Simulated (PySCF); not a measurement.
**Geometry relaxation, with input and output: C$_{2}$H$_{6}$Cl$_{3}$InO (part 2 of 2)**

C$_{2}$H$_{6}$Cl$_{3}$InO (In(OMe2)Cl3); PBE0-D3(BJ)/def2-SVP geometry optimisation, gas phase (PySCF 2.14.0). It belongs to a series of runs on one base structure; here: donor: NH3 to OMe2.

Geometry of the input (Å):
```
In 0.2647  -0.4253  -2.0779
O  0.1831  -0.3514  0.4045
C  -1.1490  -0.4760  0.9555
C  1.0384  0.7362  0.9648
H  -1.5807  -1.3258  0.4456
H  -1.6933  0.4545  0.8269
H  -0.9744  -0.6882  2.0532
H  0.4743  1.7035  0.8122
H  1.0826  0.5718  2.1042
H  1.8951  0.7410  0.4976
Cl 2.4629  -0.3571  -2.3401
Cl -0.9286  1.6553  -2.2246
Cl -1.0444  -2.2908  -2.3997
```

**Trajectory as extended XYZ, continued**
```
13
Properties=species:S:1:pos:R:3:forces:R:3 step=16 energy=-46933.49628
In    0.3893   -0.3211   -1.9239   -0.0004   0.0031   0.0004
O     0.1391   -0.2690    0.3245    0.0138  -0.0221   0.0105
C    -1.1665   -0.5180    0.8272   -0.0047   0.0088  -0.0047
C     0.8597    0.7391    1.0181   -0.0069   0.0093  -0.0048
H    -1.5829   -1.3461    0.2393   -0.0002   0.0007  -0.0011
H    -1.8010    0.3766    0.7165    0.0002   0.0006   0.0000
H    -1.1027   -0.8095    1.8869   -0.0007  -0.0004  -0.0007
H     0.3478    1.7113    0.9300   -0.0007   0.0007  -0.0014
H     0.9590    0.4571    2.0777   -0.0028   0.0022   0.0004
H     1.8541    0.7962    0.5566   -0.0006   0.0008   0.0004
Cl    2.7254   -0.2199   -2.0313    0.0010  -0.0006   0.0014
Cl   -0.8082    1.6592   -2.2902    0.0006  -0.0015  -0.0013
Cl   -0.7824   -2.3079   -2.3091    0.0014  -0.0017   0.0007
13
Properties=species:S:1:pos:R:3:forces:R:3 step=17 energy=-46933.49628
In    0.3895   -0.3213   -1.9238   -0.0005   0.0031   0.0003
O     0.1391   -0.2690    0.3246    0.0138  -0.0221   0.0105
C    -1.1666   -0.5180    0.8271   -0.0047   0.0087  -0.0046
C     0.8596    0.7392    1.0181   -0.0069   0.0094  -0.0048
H    -1.5829   -1.3461    0.2392   -0.0002   0.0007  -0.0011
H    -1.8010    0.3767    0.7162    0.0001   0.0006   0.0000
H    -1.1029   -0.8094    1.8868   -0.0008  -0.0004  -0.0006
H     0.3477    1.7114    0.9298   -0.0007   0.0007  -0.0015
H     0.9588    0.4574    2.0778   -0.0027   0.0022   0.0004
H     1.8540    0.7962    0.5567   -0.0006   0.0008   0.0005
Cl    2.7256   -0.2200   -2.0311    0.0010  -0.0006   0.0014
Cl   -0.8081    1.6590   -2.2901    0.0006  -0.0015  -0.0013
Cl   -0.7822   -2.3081   -2.3091    0.0014  -0.0016   0.0007
13
Properties=species:S:1:pos:R:3:forces:R:3 step=18 energy=-46933.49628
In    0.3897   -0.3215   -1.9237   -0.0006   0.0030   0.0003
O     0.1391   -0.2691    0.3247    0.0138  -0.0220   0.0105
C    -1.1666   -0.5179    0.8270   -0.0043   0.0088  -0.0047
C     0.8595    0.7393    1.0181   -0.0071   0.0092  -0.0049
H    -1.5829   -1.3461    0.2391   -0.0003   0.0007  -0.0011
H    -1.8010    0.3767    0.7160    0.0001   0.0006   0.0000
H    -1.1031   -0.8093    1.8867   -0.0008  -0.0004  -0.0006
H     0.3475    1.7114    0.9295   -0.0006   0.0008  -0.0015
H     0.9585    0.4577    2.0779   -0.0027   0.0022   0.0004
H     1.8539    0.7963    0.5568   -0.0006   0.0008   0.0006
Cl    2.7258   -0.2201   -2.0309    0.0010  -0.0006   0.0015
Cl   -0.8079    1.6587   -2.2901    0.0006  -0.0015  -0.0013
Cl   -0.7819   -2.3083   -2.3090    0.0014  -0.0016   0.0008
13
Properties=species:S:1:pos:R:3:forces:R:3 step=19 energy=-46933.49628
In    0.3899   -0.3216   -1.9236   -0.0007   0.0030   0.0003
O     0.1392   -0.2691    0.3247    0.0138  -0.0219   0.0105
C    -1.1667   -0.5179    0.8269   -0.0042   0.0087  -0.0046
C     0.8594    0.7393    1.0182   -0.0072   0.0092  -0.0049
H    -1.5829   -1.3461    0.2391   -0.0003   0.0007  -0.0010
H    -1.8010    0.3768    0.7157    0.0001   0.0006  -0.0001
H    -1.1033   -0.8092    1.8867   -0.0008  -0.0004  -0.0006
H     0.3473    1.7115    0.9293   -0.0006   0.0008  -0.0015
H     0.9583    0.4580    2.0779   -0.0026   0.0021   0.0004
H     1.8539    0.7964    0.5570   -0.0006   0.0007   0.0006
Cl    2.7260   -0.2202   -2.0308    0.0010  -0.0006   0.0015
Cl   -0.8078    1.6585   -2.2900    0.0007  -0.0014  -0.0013
Cl   -0.7817   -2.3085   -2.3089    0.0014  -0.0016   0.0008
13
Properties=species:S:1:pos:R:3:forces:R:3 step=20 energy=-46933.49628
In    0.3901   -0.3218   -1.9235   -0.0008   0.0029   0.0002
O     0.1392   -0.2692    0.3248    0.0137  -0.0218   0.0104
C    -1.1667   -0.5179    0.8268   -0.0041   0.0087  -0.0046
C     0.8592    0.7395    1.0182   -0.0072   0.0092  -0.0049
H    -1.5829   -1.3461    0.2390   -0.0003   0.0007  -0.0010
H    -1.8010    0.3768    0.7155    0.0000   0.0006  -0.0001
H    -1.1035   -0.8091    1.8866   -0.0009  -0.0003  -0.0006
H     0.3472    1.7115    0.9291   -0.0006   0.0008  -0.0015
H     0.9581    0.4582    2.0780   -0.0026   0.0021   0.0004
H     1.8538    0.7965    0.5571   -0.0006   0.0007   0.0007
Cl    2.7262   -0.2203   -2.0306    0.0011  -0.0006   0.0015
Cl   -0.8076    1.6583   -2.2900    0.0007  -0.0014  -0.0012
Cl   -0.7814   -2.3087   -2.3088    0.0015  -0.0015   0.0008
13
Properties=species:S:1:pos:R:3:forces:R:3 step=21 energy=-46933.49627
In    0.3903   -0.3220   -1.9234   -0.0009   0.0029   0.0002
O     0.1392   -0.2692    0.3249    0.0137  -0.0217   0.0104
C    -1.1668   -0.5178    0.8267   -0.0040   0.0086  -0.0046
C     0.8591    0.7396    1.0182   -0.0073   0.0092  -0.0049
H    -1.5828   -1.3461    0.2389   -0.0003   0.0008  -0.0010
H    -1.8010    0.3769    0.7152    0.0000   0.0005  -0.0001
H    -1.1037   -0.8090    1.8866   -0.0009  -0.0003  -0.0006
H     0.3470    1.7116    0.9289   -0.0006   0.0008  -0.0015
H     0.9578    0.4585    2.0781   -0.0025   0.0021   0.0004
H     1.8538    0.7966    0.5572   -0.0005   0.0007   0.0007
Cl    2.7264   -0.2203   -2.0304    0.0011  -0.0006   0.0015
Cl   -0.8075    1.6581   -2.2900    0.0008  -0.0014  -0.0012
Cl   -0.7812   -2.3089   -2.3087    0.0015  -0.0015   0.0008
13
Properties=species:S:1:pos:R:3:forces:R:3 step=22 energy=-46933.49627
In    0.3905   -0.3221   -1.9233   -0.0010   0.0029   0.0002
O     0.1393   -0.2693    0.3250    0.0137  -0.0216   0.0104
C    -1.1668   -0.5178    0.8266   -0.0038   0.0086  -0.0046
C     0.8590    0.7397    1.0182   -0.0075   0.0091  -0.0050
H    -1.5828   -1.3462    0.2388   -0.0003   0.0008  -0.0009
H    -1.8010    0.3769    0.7150    0.0000   0.0005  -0.0001
H    -1.1039   -0.8088    1.8865   -0.0009  -0.0003  -0.0006
H     0.3468    1.7116    0.9287   -0.0005   0.0008  -0.0015
H     0.9576    0.4588    2.0781   -0.0025   0.0021   0.0004
H     1.8537    0.7967    0.5573   -0.0006   0.0007   0.0008
Cl    2.7266   -0.2204   -2.0303    0.0011  -0.0007   0.0015
Cl   -0.8074    1.6579   -2.2899    0.0008  -0.0014  -0.0012
Cl   -0.7809   -2.3091   -2.3087    0.0015  -0.0015   0.0008
13
Properties=species:S:1:pos:R:3:forces:R:3 step=23 energy=-46933.49627
In    0.3907   -0.3223   -1.9232   -0.0008   0.0028   0.0000
O     0.1393   -0.2693    0.3251    0.0138  -0.0217   0.0102
C    -1.1669   -0.5178    0.8266   -0.0041   0.0086  -0.0044
C     0.8589    0.7397    1.0182   -0.0073   0.0094  -0.0048
H    -1.5828   -1.3462    0.2387   -0.0004   0.0006  -0.0010
H    -1.8010    0.3769    0.7147   -0.0001   0.0006  -0.0002
H    -1.1041   -0.8087    1.8865   -0.0009  -0.0003  -0.0005
H     0.3467    1.7117    0.9285   -0.0006   0.0008  -0.0016
H     0.9574    0.4591    2.0782   -0.0025   0.0021   0.0004
H     1.8536    0.7968    0.5574   -0.0004   0.0006   0.0007
Cl    2.7268   -0.2205   -2.0301    0.0011  -0.0007   0.0015
Cl   -0.8072    1.6577   -2.2899    0.0008  -0.0012  -0.0012
Cl   -0.7807   -2.3092   -2.3086    0.0014  -0.0016   0.0008
13
Properties=species:S:1:pos:R:3:forces:R:3 step=24 energy=-46933.49627
In    0.3909   -0.3225   -1.9231   -0.0009   0.0028  -0.0001
O     0.1393   -0.2694    0.3252    0.0137  -0.0216   0.0102
C    -1.1669   -0.5178    0.8265   -0.0040   0.0085  -0.0043
C     0.8588    0.7399    1.0182   -0.0073   0.0094  -0.0047
H    -1.5828   -1.3462    0.2387   -0.0004   0.0007  -0.0010
H    -1.8010    0.3770    0.7145   -0.0001   0.0006  -0.0002
H    -1.1043   -0.8086    1.8864   -0.0009  -0.0003  -0.0006
H     0.3465    1.7118    0.9283   -0.0005   0.0008  -0.0016
H     0.9571    0.4593    2.0783   -0.0025   0.0021   0.0004
H     1.8536    0.7969    0.5575   -0.0004   0.0006   0.0008
Cl    2.7270   -0.2206   -2.0299    0.0011  -0.0007   0.0015
Cl   -0.8071    1.6575   -2.2898    0.0008  -0.0012  -0.0012
Cl   -0.7804   -2.3094   -2.3085    0.0014  -0.0015   0.0008
13
Properties=species:S:1:pos:R:3:forces:R:3 step=25 energy=-46933.49627
In    0.3911   -0.3226   -1.9230   -0.0010   0.0028  -0.0001
O     0.1394   -0.2695    0.3252    0.0137  -0.0215   0.0102
C    -1.1670   -0.5177    0.8264   -0.0040   0.0084  -0.0043
C     0.8587    0.7399    1.0182   -0.0074   0.0094  -0.0047
H    -1.5828   -1.3462    0.2386   -0.0004   0.0007  -0.0010
H    -1.8010    0.3770    0.7142   -0.0001   0.0005  -0.0003
H    -1.1046   -0.8085    1.8864   -0.0009  -0.0003  -0.0006
H     0.3463    1.7118    0.9280   -0.0005   0.0008  -0.0016
H     0.9569    0.4596    2.0783   -0.0024   0.0020   0.0004
H     1.8535    0.7970    0.5577   -0.0004   0.0006   0.0008
Cl    2.7272   -0.2207   -2.0297    0.0011  -0.0007   0.0016
Cl   -0.8069    1.6573   -2.2898    0.0009  -0.0012  -0.0012
Cl   -0.7802   -2.3096   -2.3084    0.0014  -0.0015   0.0008
13
Properties=species:S:1:pos:R:3:forces:R:3 step=26 energy=-46933.49627
In    0.3913   -0.3228   -1.9229   -0.0011   0.0028  -0.0002
O     0.1394   -0.2695    0.3253    0.0137  -0.0214   0.0102
C    -1.1670   -0.5177    0.8263   -0.0040   0.0084  -0.0042
C     0.8586    0.7400    1.0182   -0.0074   0.0094  -0.0047
H    -1.5828   -1.3462    0.2385   -0.0004   0.0007  -0.0009
H    -1.8010    0.3771    0.7140   -0.0001   0.0005  -0.0003
H    -1.1048   -0.8084    1.8863   -0.0009  -0.0002  -0.0006
H     0.3462    1.7119    0.9278   -0.0005   0.0008  -0.0016
H     0.9567    0.4599    2.0784   -0.0024   0.0020   0.0004
H     1.8535    0.7971    0.5578   -0.0004   0.0005   0.0008
Cl    2.7274   -0.2208   -2.0295    0.0011  -0.0007   0.0016
Cl   -0.8067    1.6571   -2.2898    0.0009  -0.0012  -0.0012
Cl   -0.7799   -2.3098   -2.3083    0.0014  -0.0015   0.0008
13
Properties=species:S:1:pos:R:3:forces:R:3 step=27 energy=-46933.49627
In    0.3915   -0.3229   -1.9228   -0.0011   0.0028  -0.0003
O     0.1394   -0.2696    0.3254    0.0136  -0.0213   0.0101
C    -1.1671   -0.5177    0.8262   -0.0040   0.0083  -0.0042
C     0.8585    0.7401    1.0182   -0.0074   0.0095  -0.0046
H    -1.5828   -1.3462    0.2384   -0.0003   0.0007  -0.0009
H    -1.8010    0.3771    0.7137    0.0000   0.0005  -0.0003
H    -1.1050   -0.8083    1.8863   -0.0009  -0.0002  -0.0006
H     0.3460    1.7119    0.9276   -0.0005   0.0007  -0.0016
H     0.9565    0.4602    2.0785   -0.0024   0.0020   0.0004
H     1.8534    0.7971    0.5579   -0.0004   0.0005   0.0008
Cl    2.7276   -0.2209   -2.0294    0.0011  -0.0007   0.0016
Cl   -0.8066    1.6569   -2.2897    0.0009  -0.0012  -0.0012
Cl   -0.7797   -2.3100   -2.3083    0.0014  -0.0015   0.0009
13
Properties=species:S:1:pos:R:3:forces:R:3 step=28 energy=-46933.49626
In    0.3917   -0.3231   -1.9227   -0.0011   0.0027  -0.0002
O     0.1394   -0.2696    0.3255    0.0136  -0.0212   0.0101
C    -1.1671   -0.5176    0.8262   -0.0037   0.0083  -0.0043
C     0.8583    0.7402    1.0182   -0.0076   0.0092  -0.0048
H    -1.5828   -1.3462    0.2384   -0.0004   0.0007  -0.0009
H    -1.8010    0.3771    0.7135   -0.0001   0.0005  -0.0003
H    -1.1052   -0.8082    1.8862   -0.0009  -0.0002  -0.0005
H     0.3459    1.7120    0.9274   -0.0005   0.0008  -0.0016
H     0.9562    0.4605    2.0785   -0.0024   0.0020   0.0004
H     1.8533    0.7972    0.5580   -0.0004   0.0005   0.0009
Cl    2.7278   -0.2210   -2.0292    0.0011  -0.0007   0.0016
Cl   -0.8064    1.6567   -2.2897    0.0009  -0.0012  -0.0012
Cl   -0.7795   -2.3102   -2.3082    0.0014  -0.0015   0.0009
13
Properties=species:S:1:pos:R:3:forces:R:3 step=29 energy=-46933.49626
In    0.3919   -0.3233   -1.9226   -0.0012   0.0028  -0.0002
O     0.1395   -0.2697    0.3256    0.0136  -0.0211   0.0101
C    -1.1672   -0.5176    0.8261   -0.0037   0.0083  -0.0042
C     0.8582    0.7403    1.0182   -0.0076   0.0092  -0.0047
H    -1.5828   -1.3462    0.2383   -0.0004   0.0007  -0.0009
H    -1.8010    0.3772    0.7133   -0.0001   0.0005  -0.0004
H    -1.1054   -0.8081    1.8862   -0.0009  -0.0002  -0.0006
H     0.3457    1.7120    0.9272   -0.0004   0.0008  -0.0016
H     0.9560    0.4607    2.0786   -0.0024   0.0020   0.0004
H     1.8533    0.7973    0.5581   -0.0004   0.0005   0.0009
Cl    2.7279   -0.2211   -2.0290    0.0011  -0.0007   0.0016
Cl   -0.8063    1.6566   -2.2896    0.0010  -0.0012  -0.0012
Cl   -0.7792   -2.3104   -2.3081    0.0014  -0.0014   0.0009
13
Properties=species:S:1:pos:R:3:forces:R:3 step=30 energy=-46933.49626
In    0.3921   -0.3234   -1.9225   -0.0013   0.0028  -0.0003
O     0.1395   -0.2697    0.3256    0.0135  -0.0210   0.0100
C    -1.1672   -0.5176    0.8260   -0.0036   0.0082  -0.0042
C     0.8581    0.7404    1.0182   -0.0076   0.0092  -0.0047
H    -1.5828   -1.3462    0.2382   -0.0004   0.0007  -0.0009
H    -1.8010    0.3772    0.7130   -0.0001   0.0005  -0.0004
H    -1.1056   -0.8079    1.8861   -0.0009  -0.0002  -0.0006
H     0.3456    1.7121    0.9270   -0.0004   0.0008  -0.0016
H     0.9558    0.4610    2.0787   -0.0024   0.0020   0.0004
H     1.8532    0.7974    0.5582   -0.0004   0.0004   0.0009
Cl    2.7281   -0.2212   -2.0288    0.0011  -0.0007   0.0016
Cl   -0.8061    1.6564   -2.2896    0.0010  -0.0012  -0.0012
Cl   -0.7790   -2.3106   -2.3080    0.0014  -0.0014   0.0009
```

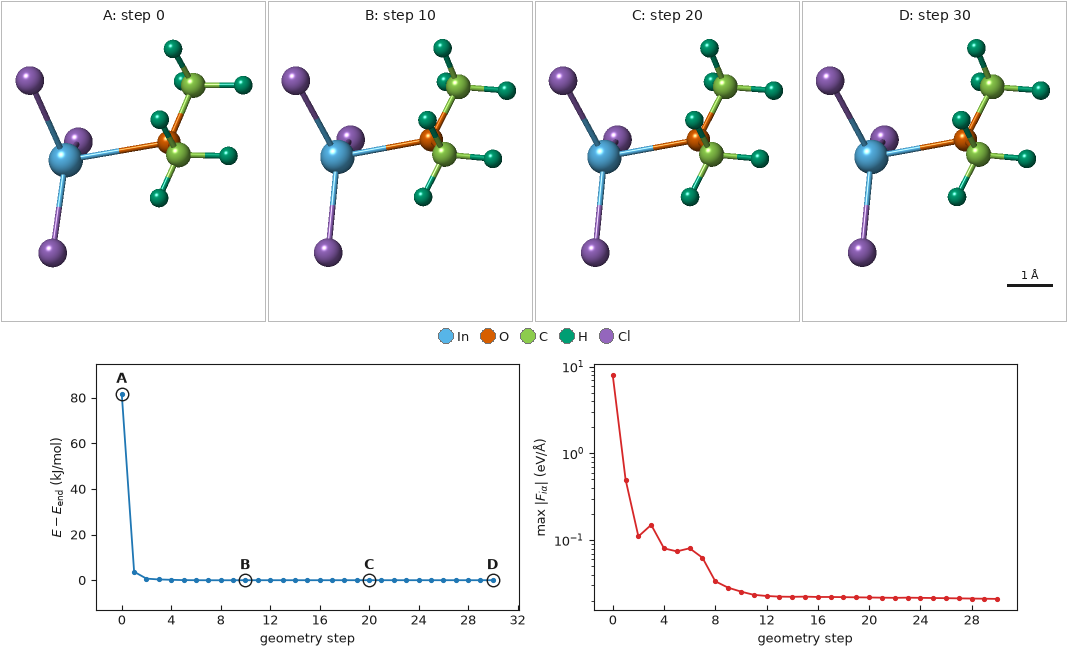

**Figure 1.** Frames of the relaxation (ball-and-stick view, seen at a tilt) above the curves, on which the letters mark them (steps are counted from 0).

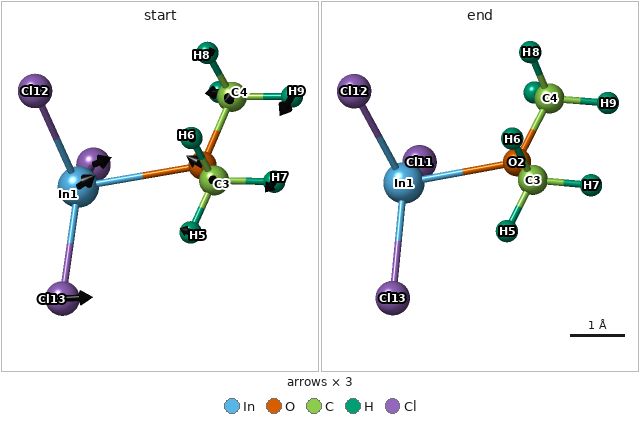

**Figure 2.** Before (left) and after (right) the relaxation, at one scale (ball-and-stick view, seen at a tilt). The black arrows give the displacements, magnified 3 times. The energy falls by 81.7 kJ/mol in 30 geometry steps. Largest force component: 8 eV/Å at the start, 0.021 eV/Å at the end. Cl13 moves most after the best rigid fit: 0.20 Å. By element the largest moves are Cl 0.20 Å, H 0.17 Å, In 0.16 Å, O 0.12 Å, C 0.08 Å. Among the contacts that change: In1–O2 2.485 → 2.263 Å, In1–Cl11 2.215 → 2.341 Å, C4–H10 0.976 → 1.098 Å, O2–C4 1.493 → 1.420 Å. Among the angles that change: H9–C4–H10 116.1° → 109.7°, O2–C3–H7 104.1° → 109.5°, H5–C3–H6 114.7° → 109.9°. (Atoms are counted from 1 in the order of the input.)

**Summary**

```json
{"quantity": "outcome", "value": "converged"}
{"quantity": "total energy", "value": "−1724.774189 hartree"}
{"quantity": "dipole moment", "value": "5.14 D"}
{"quantity": "point group", "value": "C1"}
{"quantity": "wall time", "value": "3.4 min"}
{"quantity": "peak memory", "value": "0.64 GiB"}
```

**Notes**

Checks after the run noted: forces and energy converged, displacements not (flat surface).

Hardware used: one thread of AMD EPYC 9R45. The host was shared with other jobs.
